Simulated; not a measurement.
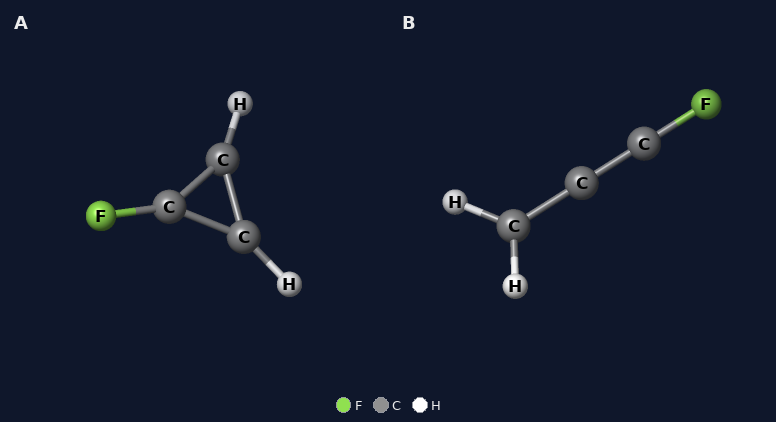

2 stationary structures of one formula. Charge +1, singlet. Geometries: PBE0-D4/def2-TZVP. Electronic energies: RHF-CCSD(T) (frozen core)/def2-TZVPP, without zero-point energy. No frequency run is at hand to confirm each as a minimum.

> Which structure is the most stable?

A is lowest (C2v); B lies 31.5 kcal/mol above it.

Of two timed runs behind this (CCSD(T)/def2-TZVPP; inputs of 6 atoms), the shorter needed 23 s of wall time and the longer 27 s, on 2 threads of Arm Neoverse V1. The hosts were shared with other jobs. The program was a development build.
